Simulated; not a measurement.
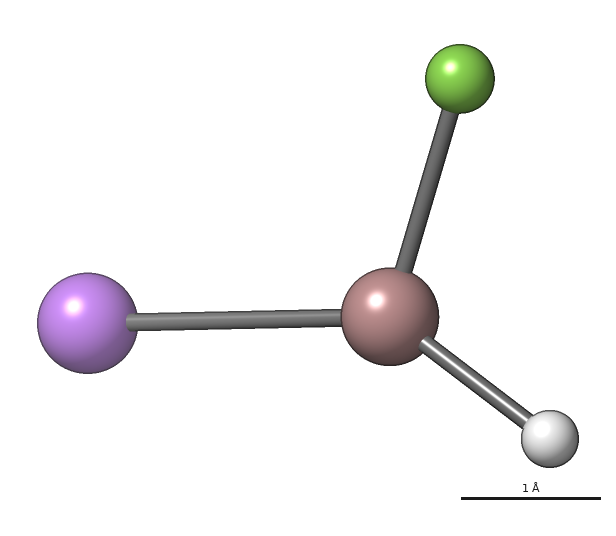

Rendered structure (ball-and-stick style). Colours: lithium purple, gallium pink, fluorine green, hydrogen white.

**Give the formula.**

FGaHLi, 4 atoms: 1 fluorine, 1 gallium, 1 hydrogen and 1 lithium.

**How many atoms are distinct by symmetry?**

4: 1 Li, 1 Ga, 1 F, 1 H.

**Count the bonded pairs by element.**

1 Ga–Li, 1 F–Ga, 1 Ga–H.

**Give the symmetry (Schoenflies symbol).**

Cs.

The parts below concern this one geometry. Atoms keep their numbers from picture to picture. The geometry was computed by an optimisation with PBE0-D4/def2-TZVP. No frequency run is at hand to confirm it as a minimum.

## Shape

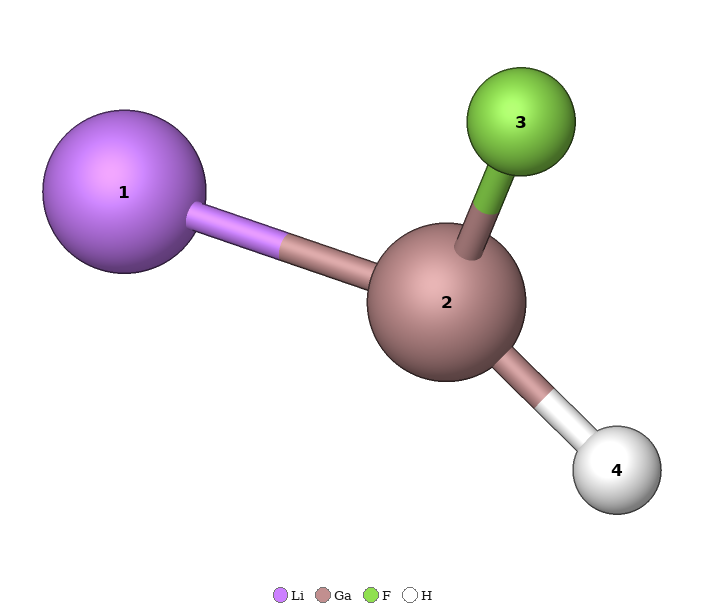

No frequency run is at hand to confirm it as a minimum.

Give the bond lengths.

| bond | length (Å) |
| --- | --- |
| Li1–Ga2 | 2.535 |
| Ga2–F3 | 1.806 |
| Ga2–H4 | 1.610 |

## Dipole moment

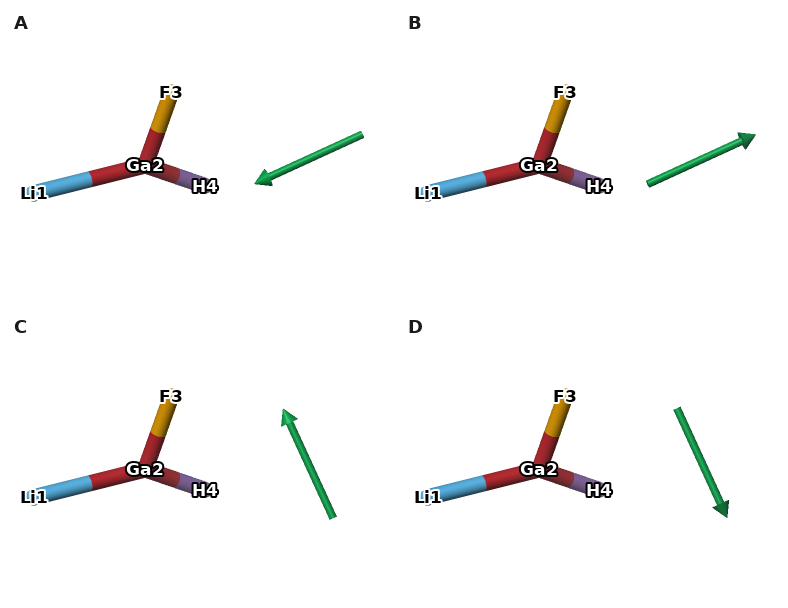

The same molecule four times, each with an arrow. No frequency run is at hand to confirm it as a minimum. Method: RKS PBE0-D4/def2-TZVP.

**Which arrow points along the dipole moment, from the negative to the positive end?**

A. The dipole moment is 8.23 D; it points from the side of F3, H4 to the side of Li1 (the outermost atoms at the two ends).

## Electronic properties

No frequency run is at hand to confirm it as a minimum. Properties computed with RKS PBE0-D4/def2-TZVPP.

**Give the HOMO energy (Kohn–Sham orbital) at this level.**

−5.42 eV.

**Give the LUMO energy (Kohn–Sham orbital) at this level.**

−1.59 eV.

## Charges

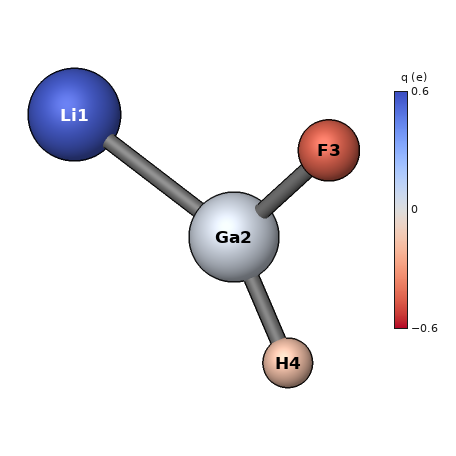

Atoms are coloured by their Mulliken charges. No frequency run is at hand to confirm it as a minimum. Properties computed with RKS PBE0-D4/def2-TZVP.

**Which atom carries the highest charge (most positive or least negative)?**

Li1 (0.55 e).

**And the lowest?**

F3 (−0.44 e).

List the Mulliken charges.

```tsv
atom	value (e)
Li1	0.55
Ga2	0.05
F3	−0.44
H4	−0.16
```

Mulliken values depend strongly on the basis set and can even reverse the polarity of a bond.

Wall times with 4 atoms in the input: PBE0-D4/def2-TZVPP, 1.2 s; PBE0-D4/def2-TZVP relaxation, 14 s. They ran on 2 threads of Intel Xeon Platinum 8259CL. Launch command: `dft run in.yaml --threads 2 --pin off --events-out ev --progress --plain --max-ram 4352MiB`. This isn't a like-for-like benchmark. The hosts were shared with other jobs. The program was a development build.
